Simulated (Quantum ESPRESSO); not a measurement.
# two Cr on Al sites of AlN, 4.37 Å apart: parallel and opposed starts

A self-consistent run ends on one state, which hangs on the start. Several orders of two Cr on Al sites of AlN, 4.37 Å apart are started in Quantum ESPRESSO and their energies compared.

Program: Quantum ESPRESSO 7.5. Level of theory: PBE; plane waves with GBRV 1.5 PBE potentials, no spin-orbit coupling. Results are calculated unless marked as measured.

## 1. Set-up

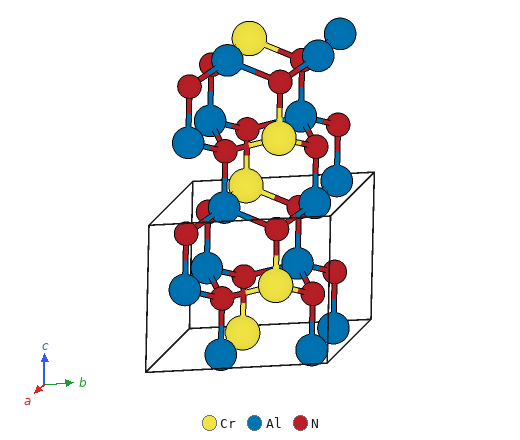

Start, viewed slightly off an axis; chromium yellow, aluminium blue, nitrogen red. 1×1×2 cells are drawn. Some periodic images of atoms are drawn too.

The cell holds 16 atoms: 2 Cr, 6 Al and 8 N. Cell: a = 6.224 Å, b = 6.224 Å, c = 4.982 Å, α = 90.0°, β = 90.0°, γ = 120.0°. It derives from AlN.

The lattice constants of the host were typed from memory of published values.

## 2. Run 1, typed as ferro ++

The signs are those of the starting moments on the seeded atoms, the atoms that are given a moment.

pw.in

```
&CONTROL
  calculation = 'scf'
  prefix = 'pwscf'
  outdir = './tmp'
  pseudo_dir = './pseudo'
  disk_io = 'nowf'
/
&SYSTEM
  ibrav = 0
  celldm(1) = 8
  nat = 16
  ntyp = 3
  ecutwfc = 40
  ecutrho = 280
  nbnd = 64
  occupations = 'smearing'
  smearing = 'fd'
  degauss = 0.00367493
  nspin = 2
  starting_magnetization(1) = 0.2857
  starting_magnetization(2) = 0
  starting_magnetization(3) = 0
/
&ELECTRONS
  conv_thr = 3.2d-08
  electron_maxstep = 150
  mixing_beta = 0.3
/
ATOMIC_SPECIES
Cr     51.9961 cr_pbe_v1.5.uspp.F.UPF
Al     26.9815 al_pbe_v1.uspp.F.UPF
N      14.0070 n_pbe_v1.2.uspp.F.UPF
CELL_PARAMETERS alat
   1.4702069249588    0.0000000000000    0.0000000000000
  -0.7351034624794    1.2732365191053    0.0000000000000
   0.0000000000000    0.0000000000000    1.1768269441107
ATOMIC_POSITIONS crystal
Cr      0.1666666700    0.3333333300    0.0000000000
Al      0.3333333300    0.1666666700    0.5000000000
N       0.1666666700    0.3333333300    0.3820000000
N       0.3333333300    0.1666666700    0.8820000000
Al      0.1666666700    0.8333333300    0.0000000000
Al      0.3333333300    0.6666666700    0.5000000000
N       0.1666666700    0.8333333300    0.3820000000
N       0.3333333300    0.6666666700    0.8820000000
Al      0.6666666700    0.3333333300    0.0000000000
Al      0.8333333300    0.1666666700    0.5000000000
N       0.6666666700    0.3333333300    0.3820000000
N       0.8333333300    0.1666666700    0.8820000000
Al      0.6666666700    0.8333333300    0.0000000000
Cr      0.8333333300    0.6666666700    0.5000000000
N       0.6666666700    0.8333333300    0.3820000000
N       0.8333333300    0.6666666700    0.8820000000
K_POINTS automatic
5 5 5 0 0 0
```

On the command line:

```console
$ OMP_NUM_THREADS=1 mpirun -n 4 pw.x -nk 4 -in pw.in > pw.out
```

The log of the run:

```text
Program PWSCF v.7.5 starts

     Message from routine setup:
     using ibrav=0 with symmetry is DISCOURAGED, use correct ibrav instead

     K-points division:     npool     =       4
     Subspace diagonalization in iterative solution of the eigenvalue problem:

     G-vector sticks info
     --------------------
     sticks:   dense  smooth     PW     G-vecs:    dense   smooth      PW
     Sum        2677    1519    433                89175    38515    5817

     Using Slab Decomposition

     bravais-lattice index     =            0
     lattice parameter (alat)  =       8.0000  a.u.
     unit-cell volume          =    1127.8987 (a.u.)^3
     number of atoms/cell      =           16
     number of atomic types    =            3
     number of electrons       =        86.00
     number of Kohn-Sham states=           64
     kinetic-energy cutoff     =      40.0000  Ry
     charge density cutoff     =     280.0000  Ry
     scf convergence threshold =      3.2E-08
     mixing beta               =       0.3000
     number of iterations used =            8  plain     mixing
     Exchange-correlation= SLA  PW   PBE  PBE
                           (   1   4   3   4   0   0   0)

     celldm(1)=   8.000000  celldm(2)=   0.000000  celldm(3)=   0.000000
     celldm(4)=   0.000000  celldm(5)=   0.000000  celldm(6)=   0.000000

     crystal axes: (cart. coord. in units of alat)
               a(1) = (   1.470207   0.000000   0.000000 )
               a(2) = (  -0.735103   1.273237   0.000000 )
               a(3) = (   0.000000   0.000000   1.176827 )

     reciprocal axes: (cart. coord. in units 2 pi/alat)
               b(1) = (  0.680176  0.392700 -0.000000 )
               b(2) = (  0.000000  0.785400  0.000000 )
               b(3) = (  0.000000 -0.000000  0.849743 )

     PseudoPot. # 1 for Cr read from file:
     cr_pbe_v1.5.uspp.F.UPF
     Pseudo is Ultrasoft + core correction, Zval = 14.0
     Generated by new atomic code, or converted to UPF format
     Using radial grid of  857 points,  6 beta functions with:
                l(1) =   0
                l(2) =   0
                l(3) =   1
                l(4) =   1
                l(5) =   2
                l(6) =   2
     Q(r) pseudized with  8 coefficients,  rinner =    0.950   0.950   0.950
                                                       0.950   0.950

     PseudoPot. # 2 for Al read from file:
     al_pbe_v1.uspp.F.UPF
     Pseudo is Ultrasoft + core correction, Zval =  3.0
     Generated by new atomic code, or converted to UPF format
     Using radial grid of  893 points,  3 beta functions with:
                l(1) =   0
                l(2) =   1
                l(3) =   2
     Q(r) pseudized with  8 coefficients,  rinner =    0.900   0.900   0.900
                                                       0.900   0.900

     PseudoPot. # 3 for N  read from file:
     n_pbe_v1.2.uspp.F.UPF
     Pseudo is Ultrasoft + core correction, Zval =  5.0
     Generated by new atomic code, or converted to UPF format
     Using radial grid of  729 points,  4 beta functions with:
                l(1) =   0
                l(2) =   0
                l(3) =   1
                l(4) =   1
     Q(r) pseudized with  8 coefficients,  rinner =    0.900   0.900   0.900

     atomic species   valence    mass     pseudopotential
     Cr               14.00    51.99610     Cr( 1.00)
     Al                3.00    26.98150     Al( 1.00)
     N                 5.00    14.00700     N ( 1.00)

     Starting magnetic structure
     atomic species   magnetization
     Cr              0.286
     Al              0.000
     N               0.000

     12 Sym. Ops. (no inversion) found (10 have fractional translation)

   Cartesian axes

     site n.     atom                  positions (alat units)
         1        Cr     tau(   1) = (   0.0000000   0.4244122   0.0000000  )
         2        Al     tau(   2) = (   0.3675517   0.2122061   0.5884135  )
         3        N      tau(   3) = (   0.0000000   0.4244122   0.4495479  )
         4        N      tau(   4) = (   0.3675517   0.2122061   1.0379614  )
         5        Al     tau(   5) = (  -0.3675517   1.0610304   0.0000000  )
         6        Al     tau(   6) = (  -0.0000000   0.8488244   0.5884135  )
         7        N      tau(   7) = (  -0.3675517   1.0610304   0.4495479  )
         8        N      tau(   8) = (  -0.0000000   0.8488244   1.0379614  )
         9        Al     tau(   9) = (   0.7351035   0.4244122   0.0000000  )
        10        Al     tau(  10) = (   1.1026552   0.2122061   0.5884135  )
        11        N      tau(  11) = (   0.7351035   0.4244122   0.4495479  )
        12        N      tau(  12) = (   1.1026552   0.2122061   1.0379614  )
        13        Al     tau(  13) = (   0.3675517   1.0610304   0.0000000  )
        14        Cr     tau(  14) = (   0.7351035   0.8488244   0.5884135  )
        15        N      tau(  15) = (   0.3675517   1.0610304   0.4495479  )
        16        N      tau(  16) = (   0.7351035   0.8488244   1.0379614  )

     number of k points=    15  Fermi-Dirac smearing, width (Ry)=  0.0037
                       cart. coord. in units 2pi/alat
        k(    1) = (   0.0000000   0.0000000   0.0000000), wk =   0.0080000
        k(    2) = (   0.0000000   0.0000000   0.1699485), wk =   0.0160000
        k(    3) = (   0.0000000   0.0000000   0.3398970), wk =   0.0160000
        k(    4) = (   0.0000000   0.1570800   0.0000000), wk =   0.0480000
        k(    5) = (   0.0000000   0.1570800   0.1699485), wk =   0.0960000
        [... 10 further k-points ...]

     Dense  grid:    89175 G-vectors     FFT dimensions: (  64,  64,  54)

     Smooth grid:    38515 G-vectors     FFT dimensions: (  48,  48,  40)

     Check: negative core charge=   -0.000002
     Generating pointlists ...
     new r_m :   0.1842 (alat units)  1.4736 (a.u.) for type    1
     new r_m :   0.1842 (alat units)  1.4736 (a.u.) for type    2
     new r_m :   0.1842 (alat units)  1.4736 (a.u.) for type    3

     Initial potential from superposition of free atoms

     starting charge      83.9851, renormalised to      86.0000

     negative rho (up, down):  1.117E-03 5.818E-04
     Starting wfcs are   76 randomized atomic wfcs

     Self-consistent Calculation

     iteration #  1     ecut=    40.00 Ry     beta= 0.30
     Davidson diagonalization with overlap
     ethr =  1.00E-02,  avg # of iterations =  3.7

     negative rho (up, down):  0.000E+00 2.823E-03

     total energy              =    -552.87931973 Ry
     estimated scf accuracy    <       3.84324682 Ry

     total magnetization       =     6.00 Bohr mag/cell
     absolute magnetization    =     6.29 Bohr mag/cell

     iteration #  2     ecut=    40.00 Ry     beta= 0.30
     Davidson diagonalization with overlap
     ethr =  4.47E-03,  avg # of iterations =  2.0

     negative rho (up, down):  0.000E+00 3.924E-03

     total energy              =    -553.31152905 Ry
     estimated scf accuracy    <       0.57807036 Ry

     total magnetization       =     6.00 Bohr mag/cell
     absolute magnetization    =     6.60 Bohr mag/cell

     iteration #  3     ecut=    40.00 Ry     beta= 0.30
     Davidson diagonalization with overlap
     ethr =  6.72E-04,  avg # of iterations =  2.7

     negative rho (up, down):  0.000E+00 4.970E-03

     total energy              =    -553.41782256 Ry
     estimated scf accuracy    <       0.28328850 Ry

     total magnetization       =     6.00 Bohr mag/cell
     absolute magnetization    =     6.40 Bohr mag/cell

     [... further iterations left out ...]

     iteration #  9     ecut=    40.00 Ry     beta= 0.30
     Davidson diagonalization with overlap
     ethr =  1.78E-08,  avg # of iterations =  2.0

     negative rho (up, down):  0.000E+00 7.182E-03

     total energy              =    -553.46053886 Ry
     estimated scf accuracy    <       0.00000171 Ry

     total magnetization       =     6.00 Bohr mag/cell
     absolute magnetization    =     6.43 Bohr mag/cell

     iteration # 10     ecut=    40.00 Ry     beta= 0.30
     Davidson diagonalization with overlap
     ethr =  1.99E-09,  avg # of iterations =  2.1

     negative rho (up, down):  0.000E+00 7.176E-03

     total energy              =    -553.46054005 Ry
     estimated scf accuracy    <       0.00000052 Ry

     total magnetization       =     6.00 Bohr mag/cell
     absolute magnetization    =     6.43 Bohr mag/cell

     iteration # 11     ecut=    40.00 Ry     beta= 0.30
     Davidson diagonalization with overlap
     ethr =  6.10E-10,  avg # of iterations =  2.0

     negative rho (up, down):  0.000E+00 7.176E-03

     total energy              =    -553.46054055 Ry
     estimated scf accuracy    <       0.00000005 Ry

     total magnetization       =     6.00 Bohr mag/cell
     absolute magnetization    =     6.43 Bohr mag/cell

     iteration # 12     ecut=    40.00 Ry     beta= 0.30
     Davidson diagonalization with overlap
     ethr =  6.03E-11,  avg # of iterations =  2.0

     negative rho (up, down):  0.000E+00 7.175E-03

     Magnetic moment per site  (integrated on atomic sphere of radius R)
     atom   1 (R=0.184)  charge= 10.7402  magn=  2.1102
     atom   2 (R=0.184)  charge=  0.4631  magn=  0.0151
     atom   3 (R=0.184)  charge=  4.1688  magn=  0.0016
     atom   4 (R=0.184)  charge=  4.1680  magn= -0.0042
     atom   5 (R=0.184)  charge=  0.4631  magn=  0.0151
     atom   6 (R=0.184)  charge=  0.4631  magn=  0.0151
     atom   7 (R=0.184)  charge=  4.1680  magn= -0.0042
     atom   8 (R=0.184)  charge=  4.1680  magn= -0.0042
     atom   9 (R=0.184)  charge=  0.4631  magn=  0.0151
     atom  10 (R=0.184)  charge=  0.4631  magn=  0.0151
     atom  11 (R=0.184)  charge=  4.1680  magn= -0.0042
     atom  12 (R=0.184)  charge=  4.1680  magn= -0.0042
     atom  13 (R=0.184)  charge=  0.4631  magn=  0.0151
     atom  14 (R=0.184)  charge= 10.7402  magn=  2.1102
     atom  15 (R=0.184)  charge=  4.1680  magn= -0.0042
     atom  16 (R=0.184)  charge=  4.1688  magn=  0.0016

     End of self-consistent calculation

     [... lines left out ...]
     the Fermi energy is    11.2487 ev

!    total energy              =    -553.46054085 Ry
     estimated scf accuracy    <       0.00000001 Ry
     smearing contrib. (-TS)   =      -0.00236160 Ry
     internal energy E=F+TS    =    -553.45817925 Ry

     The total energy is F=E-TS. E is the sum of the following terms:
     one-electron contribution =    -269.72074464 Ry
     hartree contribution      =     182.12700619 Ry
     xc contribution           =    -115.46823166 Ry
     ewald contribution        =    -350.39620914 Ry

     total magnetization       =     6.00 Bohr mag/cell
     absolute magnetization    =     6.43 Bohr mag/cell

     convergence has been achieved in  12 iterations

=------------------------------------------------------------------------------=
   JOB DONE.
=------------------------------------------------------------------------------=
```

Wall time 67 s (4 MPI ranks of Intel Xeon at 2.70GHz, shared host); peak memory 0.98 GiB; 4.5 min of CPU time.

Spin moment in the atom's sphere by atom:

```tsv
atom	spin moment in the atom's sphere (μB)
Cr1	2.11
Al2	0.02
N3	0.00
N4	0.00
Al5	0.02
Al6	0.02
N7	0.00
N8	0.00
Al9	0.02
Al10	0.02
N11	0.00
N12	0.00
Al13	0.02
Cr14	2.11
N15	0.00
N16	0.00
```

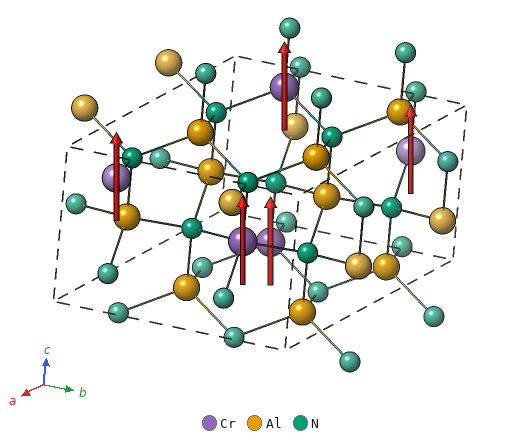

Spin moment in the atom's sphere as arrows, the longest 2.11 μB. Up and down stand for the sign. Arrows give size and sign along the axis of quantisation, drawn up and down the page. Some periodic images of atoms are drawn too.

Numbers from this step:

- smearing term TS: 0.03213 eV
- magnetization: 6 μB
- absolute magnetization: 6.432 μB
- final state: ferromagnetic

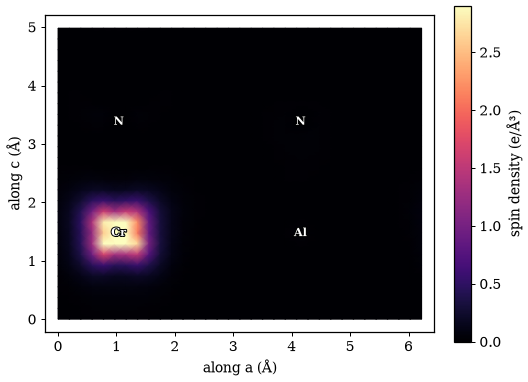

Spin density in the ac plane at fractional y = 0.333, with atoms of Cr and N and Al within 0.2 Å of it. The map starts off the cell's origin, so that atoms lie inside it.

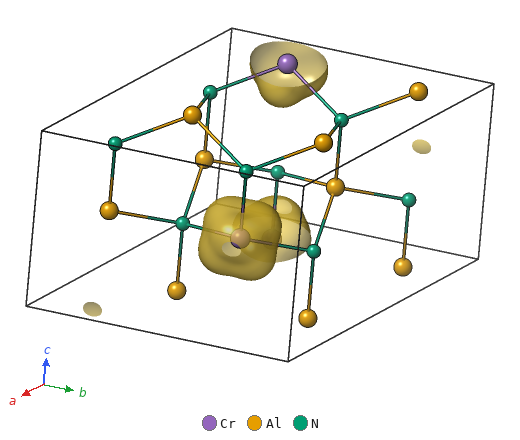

Surface of spin density = 0.14 e/Å³, which holds about 70 % of the integral of its size.

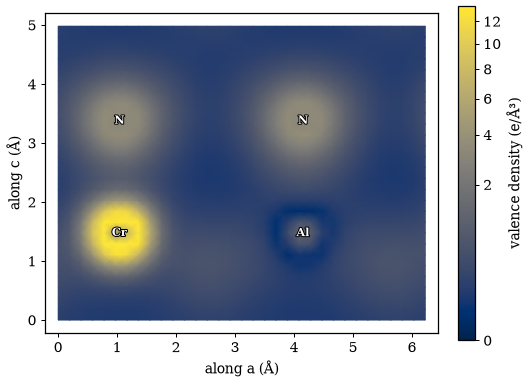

Valence density in the ac plane at fractional y = 0.333, with atoms of Cr and N and Al within 0.2 Å of it. It is the smooth field of the valence electrons, not physical close to the nuclei. The map starts off the cell's origin, so that atoms lie inside it. The colour scale is stretched toward low values.

[end of part 1 of 2]

[Logs and program files are shortened in this print: banners, set-up blocks, solver, clock and traceback lines can be left out without a mark of their own.]

[Logs are printed without paths, hosts, clocks, repeated set-up lines and the standing remarks that a program may print on its own settings, such as how far it seeks lower states.]

[Hosts, paths, dates, database ids (printed as entryN), source tags and the programs' standing remarks are cut or masked in the printed files.]

[Where a cell is said to come from a database of computed structures, the database is the Materials Project.]
